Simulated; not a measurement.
# Hf2Ge3Ru: from a guess to a relaxed structure

Where does this trial cell of Hf2Ge3Ru go when cell and atoms are let free?

Computed with an electronic-structure code (DFT PBE, scalar-relativistic, plane waves, PAW, unless a step's input says otherwise).

## Step 1: Starting point

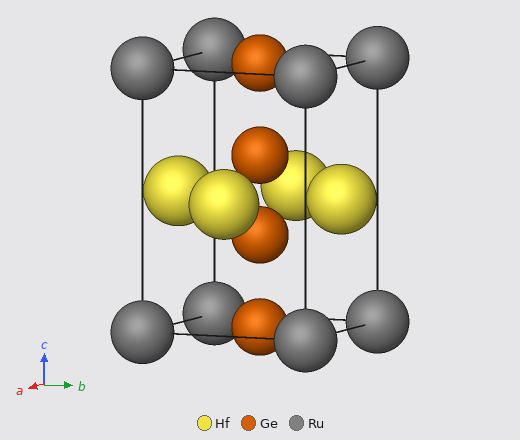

The starting structure, seen slightly off an axis (hafnium yellow, germanium orange, ruthenium grey). Atoms on the faces are drawn again on the opposite ones.

Structure file:

```cif
data_structure
_symmetry_space_group_name_H-M 'P4/mmm'
_symmetry_Int_Tables_number 123
_cell_length_a 4.4069
_cell_length_b 4.4069
_cell_length_c 6.5688
_cell_angle_alpha 90.000
_cell_angle_beta 90.000
_cell_angle_gamma 90.000
_cell_volume 127.57
loop_
_atom_site_label
_atom_site_type_symbol
_atom_site_symmetry_multiplicity
_atom_site_Wyckoff_symbol
_atom_site_fract_x
_atom_site_fract_y
_atom_site_fract_z
_atom_site_occupancy
Hf1 Hf 2 e 0.00000 0.50000 0.50000 1
Ge1 Ge 2 h 0.50000 0.50000 0.34890 1
Ge2 Ge 1 c 0.50000 0.50000 0.00000 1
Ru1 Ru 1 a 0.00000 0.00000 0.00000 1
```

The cell is invented: random cell by space group and Wyckoff sites (P4/mmm, No. 123). Lengths come from tabulated atomic sizes and are only a guess.

## Step 2: A first look at the guess

The input, input.yaml:

```yaml
crystal:
  lattice:
    - [4.40686089, 0.0, 0.0]
    - [0.0, 4.40686089, 0.0]
    - [0.0, 0.0, 6.56882871]
  atoms:
    - { symbol: Hf, position: [0.0, 0.5, 0.5] }
    - { symbol: Hf, position: [0.5, 0.0, 0.5] }
    - { symbol: Ge, position: [0.5, 0.5, 0.34889901] }
    - { symbol: Ge, position: [0.5, 0.5, 0.65110099] }
    - { symbol: Ge, position: [0.5, 0.5, 0.0] }
    - { symbol: Ru, position: [0.0, 0.0, 0.0] }
basis:
  ecutwfc: 420
kpoints:
  mp_grid: { grid: [4, 4, 4] }
hamiltonian:
  xc: pbe
scf:
  occupations: { method: gaussian, width: 0.1 }
  lower_state_search: "off"
output:
  forces: true
  stress: true
  eigenvalues: true
```

On the command line:

```
> dft run input.yaml --threads 1 --pin off --max-ram 2560MiB --backend cpu --events-out ev --progress --plain --runs-dir out
```

Log, shortened:

```text
[...]
SCF converged after 10 iterations
Free energy (F): -50194.960771 eV
[...]
E sigma→0 (E₀):  -50194.937027 eV
Entropy (-TS):   -0.047490 eV (-7.915 meV/atom)
Fermi energy:    13.532868 eV
[...]
--- Forces (eV/Å), atoms counted from 1 ---
  atom   1  Hf     0.00000000     0.00000000     0.00000000
  atom   2  Hf    -0.00000000     0.00000000     0.00000000
  atom   3  Ge     0.00000000     0.00000000   -11.97830245
  atom   4  Ge     0.00000000     0.00000000    11.97830245
  atom   5  Ge     0.00000000     0.00000000     0.00000000
  atom   6  Ru     0.00000000    -0.00000000     0.00000000
[...]
--- Stress (GPa, compression-positive) ---
       21.869855       0.000000       0.000000
        0.000000      21.869855       0.000000
        0.000000       0.000000      37.501451
  P = ⅓ Tr σ = 27.0804 GPa (270.804 kbar)
--- Band table (eV; the first three rows and the last of 18) ---
[...]
```

It took 8.8 s on 1 thread of Arm Neoverse V2, shared host; peak memory 0.46 GiB.

Read-out: pressure 27.1 GPa, largest force 11.98 eV/Å, gap on this mesh none (metal). A guess like this is first relaxed loosely on the coarse mesh.

## Step 3: Coarse relaxation

input.yaml, as its differences from that of step 2:

```diff
@@ -25 +25,6 @@
   eigenvalues: true
+relax:
+  adjacent_minimum: "off"
+  f_tol: 0.04
+  max_steps: 70
+  cell: { stress_tol: 0.4 }
```

On the command line:

```
> dft run input.yaml --threads 1 --pin off --max-ram 2560MiB --backend cpu --events-out ev --progress --plain --runs-dir out
```

Log:

```text
Warning: RAYON_NUM_THREADS=1 ignored (pool sized by the plan → 1); use --threads N
Engine: dft, aarch64-unknown-linux-gnu
Pseudopotentials: kind: paw
Pseudopotential: Hf, paw, valence charge 26, recommended cutoff 420 eV (normal), Hf.paw
Pseudopotential: Ge, paw, valence charge 14, recommended cutoff 420 eV (normal), Ge.paw
Pseudopotential: Ru, paw, valence charge 16, recommended cutoff 420 eV (normal), Ru.paw
Functional definition: PBE
  parameter kappa = 0.804
  parameter beta = 0.06672455060314922
  exchange = pbe_x(kappa = kappa, mu = beta*pi^2/3)
  correlation = pbe_c(beta = beta)
Crystal: 6 atoms, lattice volume = 127.569 Å³
Basis set: ecut = 420 eV, 2533 PW (Γ), exchange–correlation on 60×60×90 points (8 copies of the dense FFT grid, shifted against one another)
Bands: 66, of which v1, the nominal top of the filled ones, is band 55 counted from 1 (54 counted from 0)
Symmetry: 16 space group operations
Space group: P4/mmm (ITA 123), of the structure as read, at distance tolerance 5.0e-5 Å
k-points: 18 of 64
Non-local potential: Hf, projectors of the file, l = 0: 3, l = 1: 2, l = 2: 2, l = 3: 3
Non-local potential: Ge, projectors of the file, l = 0: 2, l = 1: 2, l = 2: 3, l = 3: 1
Non-local potential: Ru, projectors of the file, l = 0: 3, l = 1: 2, l = 2: 2, l = 3: 1
PAW form: soft (Blöchl's): semilocal exchange-correlation on the pseudo side does not see the compensation charge
PAW one-centre angular grid: Hf, 590 points (default); XC on 64 Gauss nodes
PAW one-centre angular grid: Ge, 590 points (default); XC on 64 Gauss nodes
PAW one-centre angular grid: Ru, 590 points (default); XC on 64 Gauss nodes
Initial density: superposition of atomic densities (neutral atoms: chi_scale 0, normalization atom), corrected by the library's trained network
Initial wavefunctions: pseudopotential atomic-orbital guess
Functional: x = pbe(κ = 0.804, μ = 0.2195149727645171), c = pbe(β = 0.06672455060314922)
SCF iter   1: F=—  HF=-50195.073876 eV  |F-HF|=—  |Δ(HF+E_count)|=         —  Δρ=2.52e-2  dr2=2.60e0  ethr=1.77e-3  ⟨swp⟩=5.7  Hψ=3939  notcnv=0
preconditioner: auto → Kerker (q_TF=auto, 2.662 Å⁻¹)  [metal: Δε(μ)=0.010 eV  Ē_g=18.142 eV  σ=0.100 eV  W_gap=0.06  n_scr=36 (ndim 8)  ℏωp=32.5 eV  f_vac=0.000  D(μ)=7.28/eV (n_scr^D=74)]
SCF iter   2: F=—  HF=-50194.993561 eV  |F-HF|=—  |Δ(HF+E_count)|=   8.03e-2  Δρ=1.17e-2  dr2=5.59e-1  ethr=1.77e-3  ⟨swp⟩=1.0  Hψ=1368  notcnv=0
SCF iter   3: F=—  HF=-50194.963646 eV  |F-HF|=—  |Δ(HF+E_count)|=   2.99e-2  Δρ=2.28e-3  dr2=1.33e-2  ethr=5.08e-4  ⟨swp⟩=1.0  Hψ=1134  notcnv=0
SCF iter   4: F=—  HF=-50194.961508 eV  |F-HF|=—  |Δ(HF+E_count)|=   2.14e-3  Δρ=1.40e-3  dr2=2.52e-3  ethr=1.21e-5  ⟨swp⟩=2.1  Hψ=1912  notcnv=0
SCF iter   5: F=—  HF=-50194.960811 eV  |F-HF|=—  |Δ(HF+E_count)|=   6.97e-4  Δρ=6.37e-4  dr2=5.93e-4  ethr=2.29e-6  ⟨swp⟩=2.0  Hψ=1839  notcnv=0
SCF iter   6: F=—  HF=-50194.960662 eV  |F-HF|=—  |Δ(HF+E_count)|=   1.50e-4  Δρ=2.21e-4  dr2=8.13e-5  ethr=5.39e-7  ⟨swp⟩=2.0  Hψ=1921  notcnv=0
SCF iter   7: F=—  HF=-50194.960775 eV  |F-HF|=—  |Δ(HF+E_count)|=   1.13e-4  Δρ=1.22e-4  dr2=3.62e-5  ethr=7.39e-8  ⟨swp⟩=2.1  Hψ=2074  notcnv=0  defer=6
SCF iter   8: F=—  HF=-50194.960771 eV  |F-HF|=—  |Δ(HF+E_count)|=   3.06e-6  Δρ=4.19e-5  dr2=2.69e-6  ethr=3.29e-8  ⟨swp⟩=2.0  Hψ=1577  notcnv=0  defer=6
SCF iter   9: F=—  HF=-50194.960771 eV  |F-HF|=—  |Δ(HF+E_count)|=   3.22e-9  Δρ=1.40e-5  dr2=2.48e-7  ethr=2.44e-9  ⟨swp⟩=2.0  Hψ=2066  notcnv=0  defer=6
SCF iter  10: F=-50194.960771 eV  HF=-50194.960772 eV  |F-HF|=7.30e-8  |Δ(HF+E_count)|=   4.53e-8  Δρ=8.28e-6  dr2=5.81e-8  ethr=9.09e-11  ⟨swp⟩=8.8  Hψ=4913  notcnv=0
SCF 1 converged in 10 iterations: F = -50194.960771 eV  dr2 = 5.81e-8
relax step   1: F+E_penalty+E_count = -50194.96077144 eV  Δ(F+E_penalty+E_count) = +0.000e0 eV  max|allowed force component| = 1.198e1 eV/Å  Δτ_max = 0.0000 Å  P = +27.080 GPa  Ω = 127.569 Å³  (10 SCF iters, dr2 threshold 1.00e-7 eV, accepted)
[... from here on, the SCF cycles and remarks between the steps are left out ...]
relax step   2: F+E_penalty+E_count = -50198.39737932 eV  Δ(F+E_penalty+E_count) = -3.437e0 eV  max|allowed force component| = 2.589e0 eV/Å  Δτ_max = 0.1402 Å  P = +7.071 GPa  Ω = 142.849 Å³  energy of the carried Pulay correction = -4.936e-3 eV  (12 SCF iters, dr2 threshold 6.00e-7 eV, accepted)
relax step   3: F+E_penalty+E_count = -50199.15177934 eV  Δ(F+E_penalty+E_count) = -7.544e-1 eV  max|allowed force component| = 1.694e0 eV/Å  Δτ_max = 0.0553 Å  P = +2.945 GPa  Ω = 147.102 Å³  energy of the carried Pulay correction = -6.213e-3 eV  (10 SCF iters, dr2 threshold 6.00e-7 eV, accepted)
relax step   4: F+E_penalty+E_count = -50199.79131786 eV  Δ(F+E_penalty+E_count) = -6.395e-1 eV  max|allowed force component| = 9.912e-1 eV/Å  Δτ_max = 0.0848 Å  P = +0.507 GPa  Ω = 147.369 Å³  energy of the carried Pulay correction = -6.292e-3 eV  (9 SCF iters, dr2 threshold 6.00e-7 eV, accepted)
relax step   5: F+E_penalty+E_count = -50200.36142001 eV  Δ(F+E_penalty+E_count) = -5.701e-1 eV  max|allowed force component| = 1.643e-1 eV/Å  Δτ_max = 0.1025 Å  P = -0.106 GPa  Ω = 142.506 Å³  energy of the carried Pulay correction = -4.832e-3 eV  (11 SCF iters, dr2 threshold 6.00e-7 eV, accepted)
relax step   6: F+E_penalty+E_count = -50200.64444904 eV  Δ(F+E_penalty+E_count) = -2.830e-1 eV  max|allowed force component| = 3.815e-1 eV/Å  Δτ_max = 0.0781 Å  P = +0.804 GPa  Ω = 135.109 Å³  energy of the carried Pulay correction = -2.507e-3 eV  (11 SCF iters, dr2 threshold 6.00e-7 eV, accepted)
relax step   7: F+E_penalty+E_count = -50200.63364681 eV  Δ(F+E_penalty+E_count) = +1.080e-2 eV  max|allowed force component| = 2.926e-1 eV/Å  Δτ_max = 0.0235 Å  P = -3.071 GPa  Ω = 137.870 Å³  energy of the carried Pulay correction = -3.390e-3 eV  (7 SCF iters, dr2 threshold 6.00e-7 eV, rejected (line search))
relax step   8: F+E_penalty+E_count = -50200.68928499 eV  Δ(F+E_penalty+E_count) = -4.484e-2 eV  max|allowed force component| = 1.141e-1 eV/Å  Δτ_max = 0.0089 Å  P = +0.159 GPa  Ω = 134.130 Å³  energy of the carried Pulay correction = -2.190e-3 eV  (11 SCF iters, accepted)
relax step   9: F+E_penalty+E_count = -50200.69306227 eV  Δ(F+E_penalty+E_count) = -3.777e-3 eV  max|allowed force component| = 7.267e-3 eV/Å  Δτ_max = 0.0138 Å  P = -0.210 GPa  Ω = 133.244 Å³  energy of the carried Pulay correction = -1.901e-3 eV  (7 SCF iters, dr2 threshold 6.00e-7 eV, accepted)
relax step  10: F+E_penalty+E_count = -50200.69370826 eV  Δ(F+E_penalty+E_count) = -6.460e-4 eV  max|allowed force component| = 9.016e-3 eV/Å  Δτ_max = 0.0033 Å  P = +0.024 GPa  Ω = 133.450 Å³  energy of the carried Pulay correction = -1.968e-3 eV  (7 SCF iters, dr2 threshold 6.00e-7 eV, accepted)
relax step  11: F+E_penalty+E_count = -50200.98901378 eV  Δ(F+E_penalty+E_count) = -2.953e-1 eV  max|allowed force component| = 3.043e-4 eV/Å  Δτ_max = 0.0000 Å  P = +2.838 GPa  Ω = 133.450 Å³  stress off target by 7.97e0 GPa  SCF on the basis re-selected at this cell (its energy is not comparable with the rows above)  (9 SCF iters)
relax step  12: F+E_penalty+E_count = -50201.12370456 eV  Δ(F+E_penalty+E_count) = -1.347e-1 eV  max|allowed force component| = 9.959e-2 eV/Å  Δτ_max = 0.0007 Å  P = +1.649 GPa  Ω = 134.613 Å³  energy of the carried Pulay correction = -1.780e-4 eV  (7 SCF iters, dr2 threshold 6.00e-7 eV, accepted)
relax step  13: F+E_penalty+E_count = -50201.21127787 eV  Δ(F+E_penalty+E_count) = -8.757e-2 eV  max|allowed force component| = 1.182e-1 eV/Å  Δτ_max = 0.0141 Å  P = +0.731 GPa  Ω = 135.032 Å³  energy of the carried Pulay correction = -1.467e-4 eV  (8 SCF iters, dr2 threshold 6.00e-7 eV, accepted)
relax step  14: F+E_penalty+E_count = -50201.20780866 eV  Δ(F+E_penalty+E_count) = +3.469e-3 eV  max|allowed force component| = 1.421e-1 eV/Å  Δτ_max = 0.0294 Å  P = -0.651 GPa  Ω = 138.467 Å³  energy of the carried Pulay correction = -1.050e-3 eV  (9 SCF iters, dr2 threshold 6.00e-7 eV, rejected (line search))
relax step  15: F+E_penalty+E_count = -50201.21765424 eV  Δ(F+E_penalty+E_count) = -6.376e-3 eV  max|allowed force component| = 2.434e-4 eV/Å  Δτ_max = 0.0127 Å  P = +0.004 GPa  Ω = 136.686 Å³  energy of the carried Pulay correction = -5.571e-4 eV  (10 SCF iters, accepted)
relax step  16: F+E_penalty+E_count = -50201.21887706 eV  Δ(F+E_penalty+E_count) = -1.223e-3 eV  max|allowed force component| = 5.183e-4 eV/Å  Δτ_max = 0.0000 Å  P = +0.020 GPa  Ω = 136.686 Å³  stress off target by 1.20e-1 GPa  SCF on the basis re-selected at this cell (its energy is not comparable with the rows above)  (7 SCF iters)
basis re-selected at this cell: Δ(F+E_penalty+E_count) = -1.223e-3 eV, ΔP = +0.015 GPa vs the last step (what re-selecting the basis moved, of the pressure what is left beyond the Pulay correction that the steps carried, after the strain that the cell walked since its last selection, with what the two solves' SCF thresholds leave and, on support functions, any second-order correction that the steps lacked; it is no measure of the basis error at this ecutwfc). The dense FFT grid was sized anew with the basis: this SCF ran on 27×27×64 points, the steps before it on 27×27×60, so part of this shift can come from that change (see relax.cell in the input reference). This SCF's stress stands 1.20e-1 GPa from its target on what of the cell is left free (relax.cell.stress_tol is 4.00e-1 GPa) and its largest allowed force component is 5.18e-4 eV/Å (relax.f_tol is 4.00e-2 eV/Å): within both
SCF converged after 7 iterations
Free energy (F): -50201.218877 eV
Harris-Foulkes:  -50201.218877 eV  (|F-HF|=1.62e-9)
Internal energy: -50201.164145 eV  (E = F + TS)
E sigma→0 (E₀):  -50201.191511 eV
Entropy (-TS):   -0.054732 eV (-9.122 meV/atom)
Fermi energy:    12.225867 eV
--- Per-component energies (eV) ---
  E_band       = -784.201907
  E_kinetic    = 1705.181923
  E_local      = -24366.327598  (includes V_loc(G=0)·N_el)
  E_nonlocal   = -886.810723
  E_hartree    = 11022.730252
  E_xc         = -1015.473975
  E_vxc        = -962.543739  (∫ρ·V_xc dr)
  E_paw        = -23377.270898  (= ΣΔE_a)
  E_vpaw       = 1680.838600  (= ΣTr[D̂ρ^β])
  E_aug_tail   = 0.000774  (compensation charges beyond the density's cutoff)
  E_ewald      = -13283.193900
  E_smearing   = -0.054732  (= −TS)
  E_closure    = 0.000000  (closes the sum)
  Σ components = -50201.218877   (vs F -50201.218877, Δ=0.00e0)
--- Forces (eV/Å), atoms counted from 1 ---
  atom   1  Hf     0.00000000     0.00000000     0.00000000
  atom   2  Hf     0.00000000    -0.00000000     0.00000000
  atom   3  Ge     0.00000000     0.00000000    -0.00051831
  atom   4  Ge     0.00000000     0.00000000     0.00051831
  atom   5  Ge     0.00000000     0.00000000     0.00000000
  atom   6  Ru     0.00000000     0.00000000     0.00000000
  max |Σ_I F_I| component: 1.08e-19 eV/Å
--- Stress (GPa, compression-positive) ---
       -0.029965       0.000000       0.000000
        0.000000      -0.029965       0.000000
        0.000000       0.000000       0.119786
  P = ⅓ Tr σ = 0.0200 GPa (0.200 kbar)
--- Band table (eV; the first three rows and the last of 18) ---
  k-point 0: bands = ["-59.3317", "-49.2697", "-49.0420", "-29.4530", "-29.4530", "-29.2039", "-18.5530", "-18.5530", "-18.1154", "-17.7411", "-17.2882", "-17.2882", "-12.2370", "-12.1482", "-12.1482", "-12.1333", "-12.1179", "-11.8407", "-11.8267", "-11.8267", "-11.8260", "-11.8253", "-11.8253", "-11.8189", "-11.8086", "-11.8085", "-11.7958", "0.7962", "0.8026", "0.8026", "0.8041", "0.8228", "0.8413", "0.8413", "0.8670", "0.8839", "0.8839", "0.9161", "0.9186", "0.9186", "0.9257", "1.7710", "3.8178", "3.8357", "8.7134", "8.8434", "9.9556", "10.6071", "10.6694", "10.7043", "10.7043", "11.4321", "11.9104", "11.9104", "12.0450", "12.4922", "12.4922", "13.9224", "14.7049", "14.8853", "14.8853", "16.0734", "16.2127", "16.6001", "16.6001", "18.0776"]
[... 3 lines left out ...]
--- Relaxed structure (14 steps of the walk, 12 accepted, 2 SCFs on fresh bases) ---
  F+E_penalty+E_count = -50201.21887706 eV   max|allowed force component| = 5.183e-4 eV/Å   (the final SCF, on the basis selected at the relaxed cell)
  cell:  # Å, volume = 136.6865 Å³
    - [3.900235264483333, -1.1801910777683606e-33, 0.0]
    - [-1.1801910777683606e-33, 3.900235264483333, 0.0]
    - [0.0, 0.0, 8.9855346740388]
  atoms:
    - { symbol: Hf, position: [4.794525215752868e-34, 0.5000000000000001, 0.5] }
    - { symbol: Hf, position: [0.5000000000000001, 4.154060183371396e-36, 0.5] }
    - { symbol: Ge, position: [0.5000000000000001, 0.5000000000000001, 0.27837588611284164] }
    - { symbol: Ge, position: [0.5000000000000001, 0.5000000000000001, 0.7216241138871584] }
    - { symbol: Ge, position: [0.5000000000000001, 0.5000000000000001, 4.401402321380791e-20] }
    - { symbol: Ru, position: [5.0266973465495175e-34, 6.083137446608291e-35, 4.401402321380791e-20] }
```

Run time: 2.8 min. Hardware: 1 thread of Arm Neoverse V2, shared host; peak memory 0.49 GiB.

Relaxation path:

```csv
step,E - E(step 1) (eV/cell),largest force component (eV/Å),pressure (GPa),volume (Å³)
1,0.0000,11.9783,27.08,127.57
2,-3.4366,2.5887,7.07,142.85
3,-4.1910,1.6940,2.95,147.10
4,-4.8305,0.9912,0.51,147.37
5,-5.4006,0.1643,-0.11,142.51
6,-5.6837,0.3815,0.80,135.11
7,-5.6729,0.2926,-3.07,137.87
8,-5.7285,0.1141,0.16,134.13
9,-5.7323,0.0073,-0.21,133.24
10,-5.7329,0.0090,0.02,133.45
11,-6.0282,0.0003,2.84,133.45
12,-6.1629,0.0996,1.65,134.61
13,-6.2505,0.1182,0.73,135.03
14,-6.2470,0.1421,-0.65,138.47
15,-6.2569,0.0002,0.00,136.69
16,-6.2581,0.0005,0.02,136.69
```

Step 1 is the start. Steps 11, 16 each repeat the geometry before them on a plane-wave basis chosen anew, so the energy can jump there without any move. Steps 7, 14 were tried and not accepted.

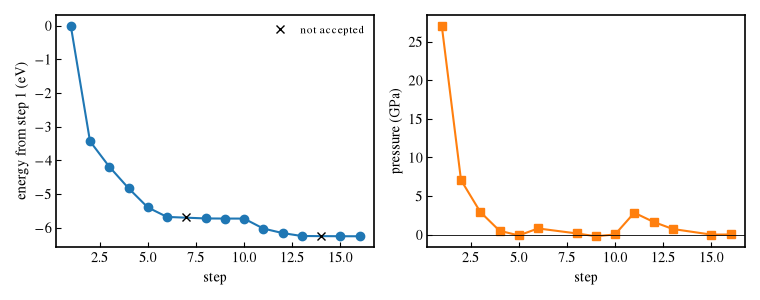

Energy and pressure along the relaxation.

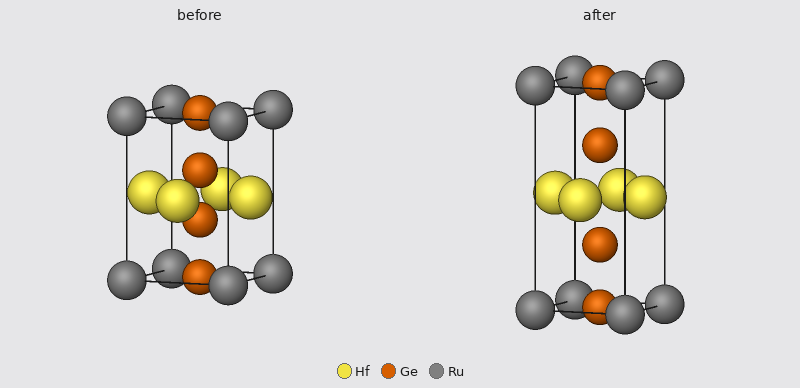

Before and after, at one scale.

|  | before | after | change |
| --- | --- | --- | --- |
| a (Å) | 4.407 | 3.900 | -11.5 % |
| b (Å) | 4.407 | 3.900 | -11.5 % |
| c (Å) | 6.569 | 8.986 | +36.8 % |
| volume (Å³/atom) | 21.26 | 22.78 | +7.1 % |
| shortest distance (Å) | 1.985 | 2.501 | +26.0 % |
| space group (0.01 Å) | P4/mmm | P4/mmm | same |

The run keeps the 16 symmetry operations of the start, so it could not have lowered the symmetry.

## Step 4: Spin check on a coarse mesh

The input, input.yaml:

```yaml
crystal:
  lattice:
    - [3.9002352645, 0.0, 0.0]
    - [0.0, 3.9002352645, 0.0]
    - [0.0, 0.0, 8.985534674]
  atoms:
    - { symbol: Hf, position: [0.0, 0.5, 0.5] }
    - { symbol: Hf, position: [0.5, 0.0, 0.5] }
    - { symbol: Ge, position: [0.5, 0.5, 0.2783758861] }
    - { symbol: Ge, position: [0.5, 0.5, 0.7216241139] }
    - { symbol: Ge, position: [0.5, 0.5, 0.0] }
    - { symbol: Ru, position: [0.0, 0.0, 0.0], spin: 1.0 }
basis:
  ecutwfc: 420
kpoints:
  mp_grid: { grid: [4, 4, 2] }
hamiltonian:
  xc: pbe
scf:
  occupations: { method: gaussian, width: 0.1 }
  lower_state_search: "off"
output:
  forces: true
  stress: true
  eigenvalues: true
  populations: true
magnetization:
  spin_polarized: true
```

On the command line:

```
> dft run input.yaml --threads 1 --pin off --max-ram 2560MiB --backend cpu --events-out ev --progress --plain --runs-dir out
```

Log, shortened:

```text
[...]
SCF converged after 34 iterations
Magnetization: 2.2793 μB (56.1397 up, 53.8603 down)
Absolute magnetization: 2.4808 μB (∫|ρ↑−ρ↓|, with the PAW one-centre terms)
Spin contamination: 0.1984 ħ² per cell (⟨S²⟩ above its minimum at these occupations)
[...]
        0.000000       0.000000       0.214211
  P = ⅓ Tr σ = 0.9962 GPa (9.962 kbar)
--- Band table (eV; the first three rows and the last of 24) ---
[...]
--- Löwdin populations: 6 sites ---
  site symbol       q [e]    m [muB]
     0     Hf     25.8761     0.0811
     1     Hf     25.8761     0.0811
     2     Ge     14.1454     0.0324
     3     Ge     14.1454     0.0324
     4     Ge     14.1399    -0.0726
     5     Ru     15.6589     2.1258
  spilling = 0.001438 (of n_electrons = 110.000000)
```

Wall time 40 s (1 thread of Arm Neoverse V2, shared host); peak memory 0.52 GiB.

Per atom:

| atom | moment in the atom's sphere (μB) | Löwdin electrons |
| --- | --- | --- |
| Hf1 | 0.05 | 25.88 |
| Hf2 | 0.05 | 25.88 |
| Ge3 | 0.02 | 14.15 |
| Ge4 | 0.02 | 14.15 |
| Ge5 | -0.03 | 14.14 |
| Ru6 | 1.86 | 15.66 |

The Löwdin counts miss 0.16 of the 110 electrons, which the atomic orbitals do not span, so they are no charges.

The same cell is solved with trial moments on Ru. The largest site moment that stays is 1.86 μB and the cell's total 2.28 μB. The workflow keeps spin only above 0.25 μB on a site, so spin is kept from here on.

[end of part 1 of 3]
